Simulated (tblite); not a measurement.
# Relaxed scan, with input and output: C5H5Cl3Si

System: C5H5Cl3Si.
Method: GFN2-xTB relaxed scan under a harmonic restraint, gas phase (tblite 0.8.0).

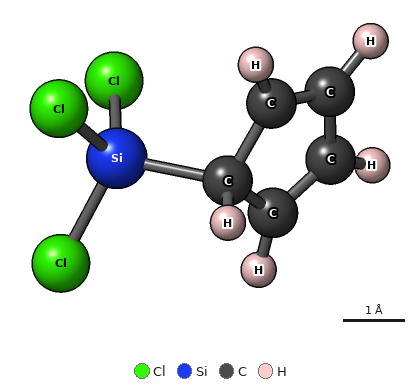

Figure 1. The input geometry (ball-and-stick view, seen at a tilt). Bond lengths as drawn: Cl–Si 2.02 Å, C–C 1.34 to 1.49 Å, C–H 1.07 to 1.09 Å and C–Si 1.92 Å.

**Input**
```
{"job": {"xc": "GFN2-xTB", "basis": "xTB", "coordinate": [["d", [9, 4], 1], ["d", [9, 8], -1]], "kind": "drive"}, "charge": 0, "multiplicity": 1}
Cl     2.863275     1.844339     0.121921
Si     1.913541     0.089344    -0.205301
Cl     3.055433    -1.421531     0.503099
Cl     1.601503    -0.159522    -2.180401
C      0.227997     0.097319     0.715435
C     -0.526926    -1.155616     0.422642
C     -1.638213    -0.854786    -0.267128
C     -1.722847     0.574340    -0.433997
C     -0.663677     1.152864     0.153117
H      0.414766     0.233038     1.782009
H     -0.183840    -2.127403     0.723999
H     -2.372954    -1.547889    -0.634959
H     -2.528237     1.073925    -0.941226
H     -0.440500     2.201105     0.218625
```

The first line tells a small driver script what to run in tblite; the rest is the geometry in Å.

Launch command:
```bash
OMP_NUM_THREADS=1 python <driver script> task.json out
```

**Output**
```
point  coordinate     E/eV
  0     -0.948     -781.42491
  1     -0.821     -781.30928
  2     -0.685     -781.12731
  3     -0.539     -780.89584
  4     -0.375     -780.64122
  5     -0.188     -780.43600
  6      0.005     -780.37986
```

**Results in brief**

- outcome: converged
- hardware: 1 CPU thread, shared host
- wall time: 2.2 s
- peak memory: 0.19 GiB

Hardware used: one thread of Arm Neoverse V2. The machine was shared with other jobs.
